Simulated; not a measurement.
# KFeBr3 (cubic perovskite) (Pm-3m): Hubbard U and Hund's J by constrained RPA

Aim: U, U′ and J for the Fe d shell of KFeBr3 (cubic perovskite) (Pm-3m).

Calculated with an electronic-structure code; non-magnetic LDA, then constrained RPA, plane waves, PAW.

The structure was built from a prototype and need not be the compound's stable phase.

### 1. The structure

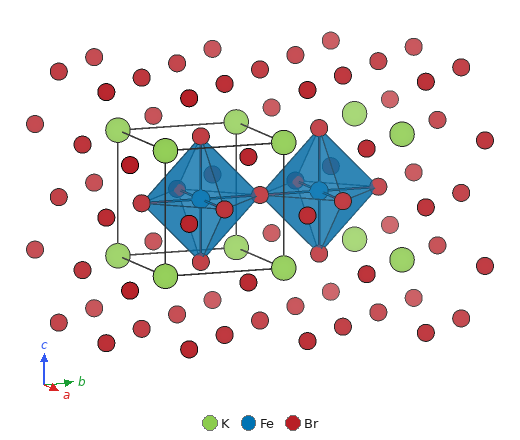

The starting structure, seen slightly off an axis (potassium green, iron blue, bromine red). 1×2×1 cells are drawn. Some periodic images of atoms are drawn too.

Structure file:

```cif
data_structure
_symmetry_space_group_name_H-M 'P 1'
_symmetry_Int_Tables_number 1
_cell_length_a 4.8644
_cell_length_b 4.8644
_cell_length_c 4.8644
_cell_angle_alpha 90.000
_cell_angle_beta 90.000
_cell_angle_gamma 90.000
_cell_volume 115.10
loop_
_atom_site_label
_atom_site_type_symbol
_atom_site_fract_x
_atom_site_fract_y
_atom_site_fract_z
_atom_site_occupancy
K1 K 0.00000 0.00000 0.00000 1
Fe2 Fe 0.50000 0.50000 0.50000 1
Br3 Br 0.50000 0.50000 0.00000 1
Br4 Br 0.50000 0.00000 0.50000 1
Br5 Br 0.00000 0.50000 0.50000 1
```

The structure was relaxed with LDA. The structure type comes from a generator and need not be one that this composition takes. The structure was generated from a model, not taken from a measurement. The runs that relaxed it are not among those shown. The program's search for lower electronic states was switched off, so nothing shows that the state found is the lowest. The default PAW set here is soft_2. Its files were made with PBE.

### 2. LDA bands and orbital weights

This step: DFT, LDA, plane waves, PAW.

Input file input.yaml:

```yaml
crystal:
  lattice:
    - [0.0, 0.0, -4.86441326]
    - [0.0, -4.86441326, 0.0]
    - [-4.86441326, 0.0, 0.0]
  atoms:
    - { symbol: K, position: [0.0, 0.0, 0.0] }
    - { symbol: Fe, position: [0.5, 0.5, 0.5] }
    - { symbol: Br, position: [0.5, 0.5, 0.0] }
    - { symbol: Br, position: [0.5, 0.0, 0.5] }
    - { symbol: Br, position: [0.0, 0.5, 0.5] }
kpoints:
  mp_grid: { grid: [6, 6, 6] }
  band_path:
    path:
      - [[0.0, 0.0, 0.0], [0.0, 0.5, 0.0], [0.5, 0.5, 0.0], [0.0, 0.0, 0.0], [0.5, 0.5, 0.5], [0.0, 0.5, 0.0]]
      - [[0.5, 0.5, 0.5], [0.5, 0.5, 0.0]]
    npoints: 10
hamiltonian:
  xc: lda
scf:
  occupations: { method: gaussian, width: 0.08 }
  n_extra_bands: 19
  max_iter: 150
  lower_state_search: "off"
output:
  eigenvalues: true
  forces: true
  stress: true
  fatbands: true
  write_density: true
  write_potential: true
  elf: true
  volumetric_format: npy
```

Launch:

```
$ dft run input.yaml --threads 4 --pin off --max-ram 9216MiB --backend cpu --events-out ev --progress --plain --runs-dir out
```

Numbers of over 12 decimals in the logs are rounded to 6 here.

What it wrote:

```text
scf.n_extra_bands = 19 over 23 filled bands (N_el = 46.0): the run solves 42 bands
Engine: dft, aarch64-unknown-linux-gnu
Pseudopotentials: kind: paw
Pseudopotential: K, paw, valence charge 9, recommended cutoff 420 eV (normal), K.paw
Pseudopotential: Fe, paw, valence charge 16, recommended cutoff 420 eV (normal), Fe.paw
Pseudopotential: Br, paw, valence charge 7, recommended cutoff 420 eV (normal), Br.paw
Functional definition: SPW92
  exchange = slater_x
  correlation = pw_c
Crystal: 5 atoms, lattice volume = 115.104 Å³
Basis set: ecut = 420 eV, 2301 PW (Γ)
Bands: 42, of which v1, the nominal top of the filled ones, is band 23 counted from 1 (22 counted from 0)
Symmetry: 48 space group operations
Space group: Pm-3m (ITA 221), of the structure as read, at distance tolerance 4.9e-5 Å
k-points: 20 of 216
Non-local potential: K, projectors of the file, l = 0: 3, l = 1: 2, l = 2: 2
Non-local potential: Fe, projectors of the file, l = 0: 3, l = 1: 2, l = 2: 3, l = 3: 1
Non-local potential: Br, projectors of the file, l = 0: 2, l = 1: 2, l = 2: 2
PAW form: soft (Blöchl's): semilocal exchange-correlation on the pseudo side does not see the compensation charge
PAW frozen core: K, regenerated for the run's functional, and the local potential with it (the file was generated under x = pbe(κ = 0.804, μ = 0.219515), c = pbe(β = 0.066725))
PAW frozen core: Fe, regenerated for the run's functional, and the local potential with it (the file was generated under x = pbe(κ = 0.804, μ = 0.219515), c = pbe(β = 0.066725))
PAW frozen core: Br, regenerated for the run's functional, and the local potential with it (the file was generated under x = pbe(κ = 0.804, μ = 0.219515), c = pbe(β = 0.066725))
PAW one-centre angular grid: K, 110 points (default); XC on 64 Gauss nodes
PAW one-centre angular grid: Fe, 590 points (default); XC on 64 Gauss nodes
PAW one-centre angular grid: Br, 110 points (default); XC on 64 Gauss nodes
Initial density: superposition of atomic densities (neutral atoms: chi_scale 0, normalization atom), corrected by the library's trained network
Initial wavefunctions: pseudopotential atomic-orbital guess
Functional: x = slater, c = lda
SCF iter   1: F=—  HF=-14001.060230 eV  |F-HF|=—  |Δ(HF+E_count)|=         —  Δρ=7.30e-3  dr2=6.24e-2  ethr=1.77e-3  ⟨swp⟩=6.3  Hψ=4113  notcnv=0  defer=138
preconditioner: auto → Kerker (q_TF=auto, 2.342 Å⁻¹)  [metal: Δε(μ)=0.001 eV  Ē_g=14.314 eV  σ=0.080 eV  W_gap=0.01  n_scr=26 (ndim 8)  ℏωp=20.8 eV  f_vac=0.009  D(μ)=13.38/eV (n_scr^D=178)]
SCF iter   2: F=—  HF=-14001.053994 eV  |F-HF|=—  |Δ(HF+E_count)|=   6.24e-3  Δρ=4.22e-3  dr2=2.52e-2  ethr=1.36e-4  ⟨swp⟩=1.6  Hψ=1043  notcnv=0  defer=183
SCF iter   3: F=—  HF=-14001.049249 eV  |F-HF|=—  |Δ(HF+E_count)|=   4.74e-3  Δρ=8.18e-4  dr2=9.70e-4  ethr=5.48e-5  ⟨swp⟩=2.3  Hψ=853  notcnv=0  defer=183
SCF iter   4: F=—  HF=-14001.049120 eV  |F-HF|=—  |Δ(HF+E_count)|=   1.29e-4  Δρ=2.59e-4  dr2=6.46e-5  ethr=2.11e-6  ⟨swp⟩=2.0  Hψ=797  notcnv=0  defer=183
SCF iter   5: F=—  HF=-14001.049104 eV  |F-HF|=—  |Δ(HF+E_count)|=   1.65e-5  Δρ=6.39e-5  dr2=1.77e-5  ethr=1.40e-7  ⟨swp⟩=2.1  Hψ=965  notcnv=0  defer=185
SCF iter   6: F=—  HF=-14001.049098 eV  |F-HF|=—  |Δ(HF+E_count)|=   6.31e-6  Δρ=2.87e-5  dr2=3.68e-6  ethr=3.84e-8  ⟨swp⟩=2.2  Hψ=924  notcnv=0  defer=185
SCF iter   7: F=—  HF=-14001.049096 eV  |F-HF|=—  |Δ(HF+E_count)|=   1.53e-6  Δρ=1.46e-5  dr2=3.17e-7  ethr=8.00e-9  ⟨swp⟩=2.4  Hψ=885  notcnv=0  defer=185
SCF iter   8: F=-14001.049096 eV  HF=-14001.049096 eV  |F-HF|=2.19e-9  |Δ(HF+E_count)|=   5.79e-8  Δρ=2.19e-6  dr2=6.34e-9  ethr=2.17e-10  ⟨swp⟩=17.4  Hψ=6807  notcnv=0
SCF 1 converged in 8 iterations: F = -14001.049096 eV  dr2 = 6.34e-9
  greatest PAW one-centre occupation: 1.003 electrons in one spin orbital (limit 2), on the Fe atom at site 1 (counted from 0), in its partial waves of l = 1
NSCF: frozen V_eff on 62 k-points
SCF converged after 8 iterations
Free energy (F): -14001.049096 eV
Harris-Foulkes:  -14001.049096 eV  (|F-HF|=2.19e-9)
Internal energy: -14001.006437 eV  (E = F + TS)
E sigma→0 (E₀):  -14001.027766 eV
Entropy (-TS):   -0.042659 eV (-8.532 meV/atom)
Fermi energy:    6.839182 eV
--- Per-component energies (eV) ---
  E_band       = -470.321271
  E_kinetic    = 1011.810016
  E_local      = -4771.936416  (includes V_loc(G=0)·N_el)
  E_nonlocal   = 459.457494
  E_hartree    = 1915.545830
  E_xc         = -1034.974004
  E_vxc        = -631.203127  (∫ρ·V_xc dr)
  E_paw        = -8532.987562  (= ΣΔE_a)
  E_vpaw       = -369.541826  (= ΣTr[D̂ρ^β])
  E_aug_tail   = 0.000794  (compensation charges beyond the density's cutoff)
  E_ewald      = -3049.201158
  E_core_change = 1.278569  (= ΣΔE_core)
  E_smearing   = -0.042659  (= −TS)
  E_closure    = 0.000000  (closes the sum)
  Σ components = -14001.049096   (vs F -14001.049096, Δ=0.00e0)
--- Forces (eV/Å), atoms counted from 1 ---
  atom   1  K      0.00000000     0.00000000     0.00000000
  atom   2  Fe    -0.00000000     0.00000000     0.00000000
  atom   3  Br    -0.00000000    -0.00000000     0.00000000
  atom   4  Br    -0.00000000     0.00000000     0.00000000
  atom   5  Br    -0.00000000     0.00000000    -0.00000000
  max |Σ_I F_I| component: 1.56e-28 eV/Å
--- Stress (GPa, compression-positive) ---
       -0.087921       0.000000       0.000000
        0.000000      -0.087921       0.000000
        0.000000      -0.000000      -0.087921
  P = ⅓ Tr σ = -0.0879 GPa (-0.879 kbar)
--- Band table (eV; the first three rows and the last of 20) ---
  k-point 0: bands = [... 19 lower, 5.0290, 5.8671, 5.8671, 5.8671, 6.2777, 6.2777, 9.2334, 10.2083, ... 15 higher]
  k-point 1: bands = [... 19 lower, 4.8552, 5.8732, 6.2337, 6.2337, 6.2800, 6.6724, 9.6806, 10.8066, ... 15 higher]
  k-point 2: bands = [... 19 lower, 4.7431, 5.8855, 6.2835, 6.6790, 6.6790, 6.9933, 10.8909, 11.7305, ... 15 higher]
  k-point 19: bands = [... 19 lower, 5.6151, 6.9131, 6.9131, 6.9131, 9.2979, 9.2979, 10.5905, 11.7825, ... 15 higher]
```

The job ended after 4.3 s (4 threads of Arm Neoverse V2, shared host; peak memory 0.48 GiB; 16 s of CPU time).

Numbers from this step:

* pressure: -0.08792 GPa

Electronic bands along the path, in eV, zero at the Fermi level:

```tsv
point	band 20	band 21	band 22	band 23	band 24	band 25	band 26	band 27
Γ	-1.81	-0.97	-0.97	-0.97	-0.56	-0.56	2.39	3.37
X	-2.13	-0.95	-0.55	0.01	0.01	0.24	5.06	5.36
M	-1.27	-0.28	-0.01	-0.01	0.02	2.44	6.03	6.59
Γ	-1.81	-0.97	-0.97	-0.97	-0.56	-0.56	2.39	3.37
R	-1.22	0.07	0.07	0.07	2.46	2.46	3.75	4.94
X	-2.13	-0.95	-0.55	0.01	0.01	0.24	5.06	5.36
jump to R	-1.22	0.07	0.07	0.07	2.46	2.46	3.75	4.94
M	-1.27	-0.28	-0.01	-0.01	0.02	2.44	6.03	6.59
```

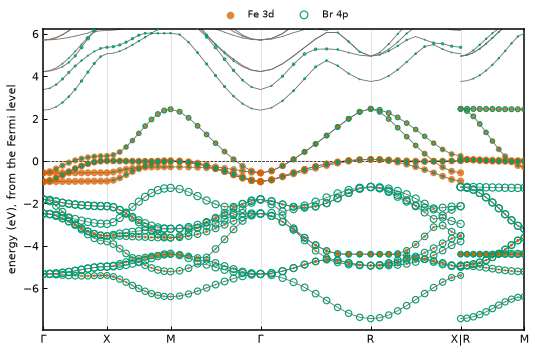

Electronic bands along the path; dots are coloured as in the legend, and their area grows with the weight.

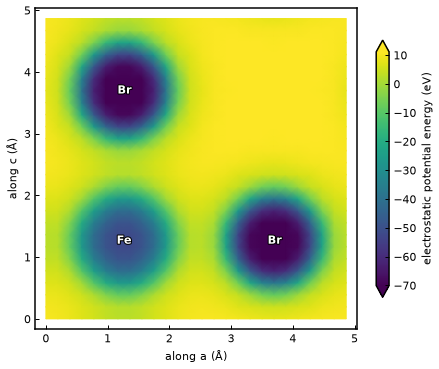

Electrostatic potential energy in the ac plane at fractional y = 0.500, with atoms of Fe and Br within 0.2 Å of it. With pseudopotentials it is smooth inside the atoms' cores, unlike the true potential. The map starts off the cell's origin, so that atoms lie inside it.

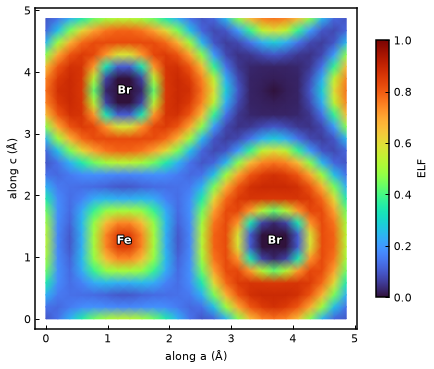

ELF in the ac plane at fractional y = 0.500, with atoms of Fe and Br within 0.2 Å of it. It is the smooth field of the valence electrons, not physical close to the nuclei. The map starts off the cell's origin, so that atoms lie inside it.

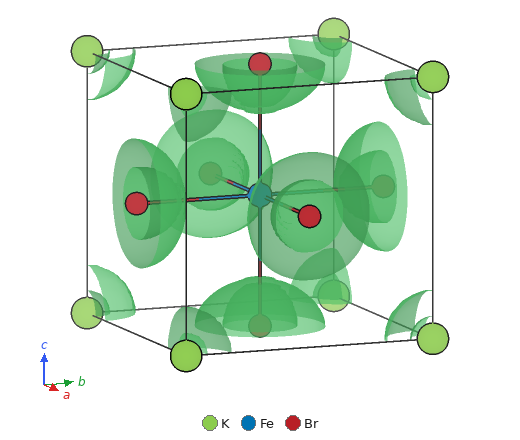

Surface of ELF = 0.82.

### 3. Constrained RPA: Fe d, bands v3 to c2, 4×4×4 mesh, medium accuracy

Constrained RPA screens the interaction with every transition except those inside the target bands, which a later many-body model would treat itself.

This step: constrained RPA on LDA, plane waves, PAW.

input.yaml, the sections that differ from step 2:

```yaml
kpoints:
  mp_grid: { grid: [6, 6, 6] }
output:
  crpa:
    kmesh: [4, 4, 4]
    target_bands: [v3, c2]
    projections: [{ species: Fe, l: d, shell: 3 }]
  local_orbitals:
    kmesh: [8, 8, 8]
    orbitals: [{ species: Fe, l: d, shell: 3 }]
    window: { bands: [v3, c2] }
    seedname: lo
# crystal, hamiltonian, scf: as in step 2
```

What it wrote:

```text
[...]
Crystal: 5 atoms, lattice volume = 115.104 Å³
Basis set: ecut = 420 eV, 2301 PW (Γ)
Bands: 42, of which v1, the nominal top of the filled ones, is band 23 counted from 1 (22 counted from 0)
Symmetry: 48 space group operations
[...]
k-points: 20 of 216
[...]
SCF iter   1: F=—  HF=-14001.060230 eV  |F-HF|=—  |Δ(HF+E_count)|=         —  Δρ=7.30e-3  dr2=6.24e-2  ethr=1.77e-3  ⟨swp⟩=6.3  Hψ=4113  notcnv=0  defer=138
[...]
SCF iter   8: F=-14001.049096 eV  HF=-14001.049096 eV  |F-HF|=2.24e-9  |Δ(HF+E_count)|=   5.85e-8  Δρ=2.20e-6  dr2=6.34e-9  ethr=2.17e-10  ⟨swp⟩=10.8  Hψ=4006  notcnv=0
SCF 1 converged in 8 iterations: F = -14001.049096 eV  dr2 = 6.34e-9
[...]
NSCF: frozen V_eff on 38 k-points
[...]
cRPA screening: q 1/64
cRPA screening: q 2/64
cRPA screening: q 8/64 (q-point 3)
cRPA screening: q 11/64 (q-point 6)
cRPA screening: q 23/64 (q-point 7)
cRPA screening: q 35/64 (q-point 11)
cRPA screening: q 38/64 (q-point 22)
cRPA screening: q 46/64 (q-point 23)
cRPA screening: q 58/64 (q-point 27)
cRPA screening: q 64/64 (q-point 43)
SCF converged after 8 iterations
Free energy (F): -14001.049096 eV
[...]
Internal energy: -14001.006437 eV  (E = F + TS)
E sigma→0 (E₀):  -14001.027766 eV
Entropy (-TS):   -0.042659 eV (-8.532 meV/atom)
Fermi energy:    6.839182 eV
[...]
--- Band table (eV; the first three rows and the last of 20) ---
  k-point 0: bands = [... 19 lower, 5.0290, 5.8671, 5.8671, 5.8671, 6.2777, 6.2777, 9.2334, 10.2083, ... 15 higher]
  k-point 1: bands = [... 19 lower, 4.8552, 5.8732, 6.2337, 6.2337, 6.2800, 6.6724, 9.6806, 10.8066, ... 15 higher]
  k-point 2: bands = [... 19 lower, 4.7431, 5.8855, 6.2835, 6.6790, 6.6790, 6.9933, 10.8909, 11.7305, ... 15 higher]
  k-point 19: bands = [... 19 lower, 5.6151, 6.9131, 6.9131, 6.9131, 9.2979, 9.2979, 10.5905, 11.7825, ... 15 higher]
--- cRPA (band scheme, projected local orbitals): target bands 21..25 (1-based), 5 Wannier function(s), 4×4×4 mesh, 50 bands' worth read of 55 solved, ecut_chi 136.0 eV, v(q+G=0) probe_charge, pair densities all_electron ---
  bands read: the sum over 50 bands ends inside a degenerate multiplet in 4 slots, whose members it reads at an even weight; the widest, k=0: bands 50 to 52 (counted from 1) at 1/3 each
  χ-basis size per q: N_G = 388..437
  window electrons = 6.0000, filled by tetrahedron_uncorrected; constrained ε̄⁻¹(q = 0, 0) head = 0.237776; min gauge Gram eig = 0.5513
  Kanamori averages over each shell's own Wannier functions (sites counted from 0, functions from 1):
    Site 1, 3D, 5 of 5 d orbitals (Wannier functions 1, 2, 3, 4, 5; wannier90's mr 1, 2, 3, 4, 5):
      screened: U = 3.5430 eV, U' = 2.6520 eV, J = 0.4358 eV
      screened d-shell averages: U_bar = F0 = 2.8302 eV, J_bar = 0.6140 eV
      screened, to within: U = 3.9e-3 eV, U' = 3.9e-3 eV, J = 6.0e-4 eV
      screened d-shell averages, to within: U_bar = 2.9e-3 eV, J_bar = 8.4e-4 eV
      bare: V = 17.4403 eV, V' = 16.2463 eV, J = 0.5627 eV
      bare d-shell averages: V_bar = F0 = 16.4851 eV, J_bar = 0.8015 eV
  Hermiticity witness max|P − P†| over intra, direct and exchange elements: 8.88e-15 eV (screened), 3.55e-15 eV (bare)
  Reality witness max|Im| over intra, direct and exchange elements: 3.60e-19 eV (screened), 2.00e-18 eV (bare)
```

It took 2.4 min on 4 threads; peak memory 0.78 GiB; 8.8 min of CPU time.

This step gave:

```
U                                                 : 3.543 eV
U prime (inter-orbital)                           : 2.652 eV
J                                                 : 0.4358 eV
bare V                                            : 17.44 eV
bare J                                            : 0.5627 eV
stated bound on U                                 : 0.003867 eV
U over bare V                                     : 0.2031
electrons in the window                           : 6.000
head of the constrained inverse dielectric matrix : 0.2378
least eigenvalue of the projection's overlap      : 0.5513
target functions                                  : 5
bands in the sums                                 : 50
r.m.s. miss of the model bands                    : 0.001700 eV
width of the target bands                         : 3.431 eV
weight of the projected orbitals in the window    : 0.8029
```

On the Fe d shell, screening brings the on-site interaction from 17.4 eV down to U = 3.54 eV.

Kanamori averages over each shell's functions. Crpa shells, by row:

```tsv
site	element	shell	orbitals	U (eV)	U' (eV)	J (eV)	bare V (eV)	bare V' (eV)	bare J (eV)	bound on U (eV)
2	Fe	3D	5	3.543	2.652	0.4358	17.44	16.25	0.5627	0.003867
```

Density-density elements U_iijj, eV. U matrix, by row:

```tsv
orbital	Fe2 dz2	Fe2 dxz	Fe2 dyz	Fe2 dx2-y2	Fe2 dxy
Fe2 dz2	3.242	2.777	2.777	2.296	2.444
Fe2 dxz	2.777	3.743	2.743	2.555	2.743
Fe2 dyz	2.777	2.743	3.743	2.555	2.743
Fe2 dx2-y2	2.296	2.555	2.555	3.242	2.888
Fe2 dxy	2.444	2.743	2.743	2.888	3.743
```

Exchange elements U_ijji, eV. J matrix, by row:

```tsv
orbital	Fe2 dz2	Fe2 dxz	Fe2 dyz	Fe2 dx2-y2	Fe2 dxy
Fe2 dz2	-	0.345	0.345	0.473	0.506
Fe2 dxz	0.345	-	0.498	0.453	0.498
Fe2 dyz	0.345	0.498	-	0.453	0.498
Fe2 dx2-y2	0.473	0.453	0.453	-	0.291
Fe2 dxy	0.506	0.498	0.498	0.291	-
```

Projected local orbitals of the target window. The electronic bands at the labelled points (eV, zero at the Fermi level; # counts the bands kept):

```tsv
point	#1	#2	#3	#4	#5
Γ	-0.97	-0.97	-0.97	-0.56	-0.56
X	-0.95	-0.55	0.01	0.01	0.24
M	-0.28	-0.01	-0.01	0.02	2.44
Γ	-0.97	-0.97	-0.97	-0.56	-0.56
R	0.07	0.07	0.07	2.46	2.46
X	-0.95	-0.55	0.01	0.01	0.24
jump to R	0.07	0.07	0.07	2.46	2.46
M	-0.28	-0.01	-0.01	0.02	2.44
```

The same for Kohn-Sham, solved directly:

```tsv
point	#1	#2	#3	#4	#5
Γ	-0.97	-0.97	-0.97	-0.56	-0.56
X	-0.95	-0.55	0.01	0.01	0.24
M	-0.28	-0.01	-0.01	0.02	2.44
Γ	-0.97	-0.97	-0.97	-0.56	-0.56
R	0.07	0.07	0.07	2.46	2.46
X	-0.95	-0.55	0.01	0.01	0.24
R	0.07	0.07	0.07	2.46	2.46
M	-0.28	-0.01	-0.01	0.02	2.44
```

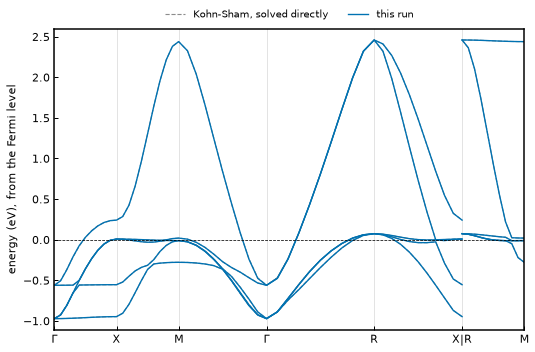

Electronic bands along the path; dashed: Kohn-Sham, solved directly.

Onsite levels, by row:

```tsv
orbital	level less Fermi level (eV)
Fe2 dz2	0.6555
Fe2 dxz	-0.22
Fe2 dyz	-0.22
Fe2 dx2-y2	0.6555
Fe2 dxy	-0.22
```

Largest distinct elements between sites. Hoppings, by row:

```tsv
from	to	cell	distance (Å)	t (eV)
Fe2 dz2	Fe2 dz2	1 0 0	4.864	-0.4634
Fe2 dx2-y2	Fe2 dx2-y2	0 0 1	4.864	-0.3502
Fe2 dx2-y2	Fe2 dz2	0 0 1	4.864	0.1961
Fe2 dz2	Fe2 dz2	0 -1 0	4.864	-0.1237
Fe2 dxz	Fe2 dxz	0 0 1	4.864	-0.1045
Fe2 dx2-y2	Fe2 dx2-y2	0 -1 -1	6.879	0.0928
Fe2 dz2	Fe2 dz2	-1 0 1	6.879	0.0614
Fe2 dyz	Fe2 dyz	-1 1 0	6.879	-0.0555
Fe2 dz2	Fe2 dx2-y2	-1 0 1	6.879	-0.0544
Fe2 dz2	Fe2 dz2	-2 0 0	9.729	-0.0358
Fe2 dz2	Fe2 dz2	0 1 -1	6.879	-0.0328
Fe2 dx2-y2	Fe2 dx2-y2	0 0 -2	9.729	-0.0266
```

[end of part 1 of 2]

[Paths, hosts, dates, memory and timing lines, banners, echoed tables and standing remarks are left out of the program output.]

[Logs are printed without paths, hosts, clocks, repeated set-up lines and the standing remarks that a program may print on its own settings, such as how far it seeks lower states.]

[Runs of the session that timed out or met a known fault of the program may be left out.]

[Hosts, paths, dates, database ids (printed as entryN), source tags and the programs' standing remarks are cut or masked in the printed files.]
